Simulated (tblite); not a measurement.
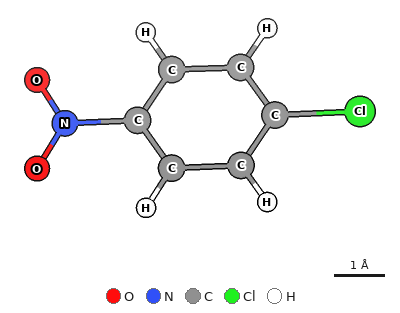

Starting structure of C$_{6}$H$_{4}$ClNO$_{2}$. Style: ball-and-stick. Shown from a free direction.

Level of theory: GFN2-xTB geometry optimisation, gas phase in tblite 0.8.0.

```xyz
14

O    -2.9784    0.9907    0.3183
N    -2.3943   -0.0639    0.0853
O    -2.9325   -1.1669   -0.0791
C    -0.9230   -0.0190    0.0271
C    -0.2540    1.1887    0.2378
C     1.1385    1.2242    0.1701
C     1.8603    0.0560   -0.0809
Cl    3.5835    0.1067   -0.1425
C     1.1986   -1.1617   -0.2699
C    -0.2068   -1.2049   -0.2110
H    -0.8012    2.1100    0.4244
H     1.6628    2.1635    0.3250
H     1.7504   -2.0679   -0.4554
H    -0.7044   -2.1559   -0.3712
```

> Where does the relaxation end?

The energy falls by 0.106 eV in 14 geometry steps. O3 moves most after the best rigid fit: 0.054 Å. Largest moves by element: O 0.054 Å, H 0.052 Å, N 0.047 Å, Cl 0.031 Å, C 0.025 Å. Among the contacts that change: N2–C4 1.473 → 1.442 Å, C9–C10 1.407 → 1.380 Å, N2–O3 1.238 → 1.212 Å, O1–N2 1.228 → 1.212 Å. Among the angles between lasting bonds that change: C4–C10–H14 122.1° → 119.3°, C9–C10–H14 118.6° → 121.3°.

Step by step:

| step | E − E(0), eV |
| --- | --- |
| 0 | 0.0000 |
| 1 | -0.0583 |
| 2 | -0.0774 |
| 3 | -0.0899 |
| 4 | -0.0950 |
| 5 | -0.0992 |
| 6 | -0.1019 |
| 7 | -0.1033 |
| 8 | -0.1051 |
| 9 | -0.1057 |
| 10 | -0.1060 |
| 11 | -0.1060 |
| 12 | -0.1060 |
| 13 | -0.1061 |
| 14 | -0.1061 |

The structure at the end:

```xyz
14

O    -2.9313    0.9718    0.3086
N    -2.3482   -0.0682    0.0912
O    -2.8857   -1.1406   -0.0807
C    -0.9079   -0.0263    0.0332
C    -0.2511    1.1837    0.2279
C     1.1269    1.2239    0.1735
C     1.8359    0.0533   -0.0745
Cl    3.5523    0.1035   -0.1425
C     1.1786   -1.1572   -0.2676
C    -0.1995   -1.1968   -0.2145
H    -0.8304    2.0741    0.4195
H     1.6541    2.1526    0.3217
H     1.7455   -2.0546   -0.4566
H    -0.7397   -2.1197   -0.3612
```

The end point in the same view:

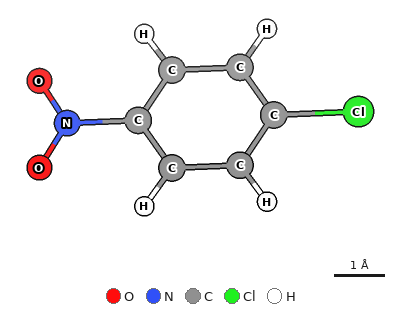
